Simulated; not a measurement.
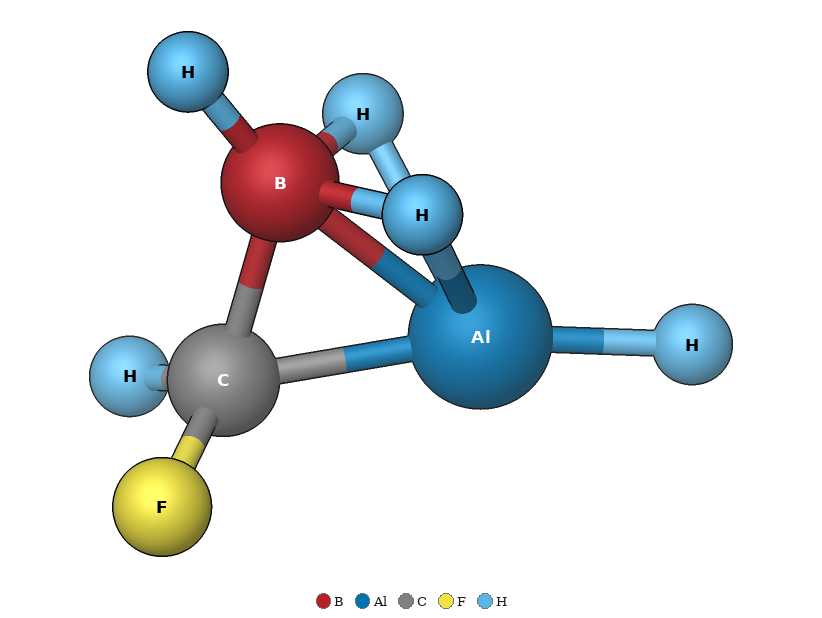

(Drawn from a calculation with the program.)

A ball-and-stick model of a molecule.

Which formula does it have?

Answer. CH₅AlBF, 9 atoms: 1 carbon, 5 hydrogen, 1 aluminium, 1 boron and 1 fluorine.

Give the symmetry (Schoenflies symbol).

Answer. C1.

How many sets of symmetry-equivalent atoms are there?

Answer. 9: 1 B, 1 Al, 1 C, 1 F, 1 H, 1 H, 1 H, 1 H, 1 H.

Time and hardware: a run of the PBE0-D4/def2-TZVP calculation behind this (9 atoms in its input) needed 27 s (wall time) on 2 threads of Arm Neoverse V2. The host was shared, so the time is rough. The program was a development build.
